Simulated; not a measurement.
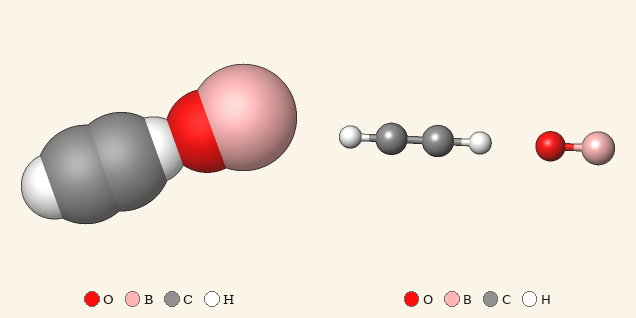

Two views of one molecule.

The species has charge −1 and is a spin singlet. The computed structure is the end point of a PBE0-D4/def2-TZVPD optimisation. No frequency run is at hand to confirm it as a minimum.

Q: Give the formula.

A: C₂H₂BO⁻, 6 atoms: 2 carbon, 2 hydrogen, 1 boron and 1 oxygen. Judged by distances it falls into 2 fragments: BO, C2H2.

Q: How many sets of symmetry-equivalent atoms are there?

A: 6: 1 O, 1 B, 1 C, 1 C, 1 H, 1 H.

Q: Which point group does it belong to?

A: C∞v.

Time and hardware: the PBE0-D4/def2-TZVPD run behind this (6 atoms in its input) took 17 s (wall time) on 2 threads of Arm Neoverse V2. The host was shared with other jobs. The program was a development build.
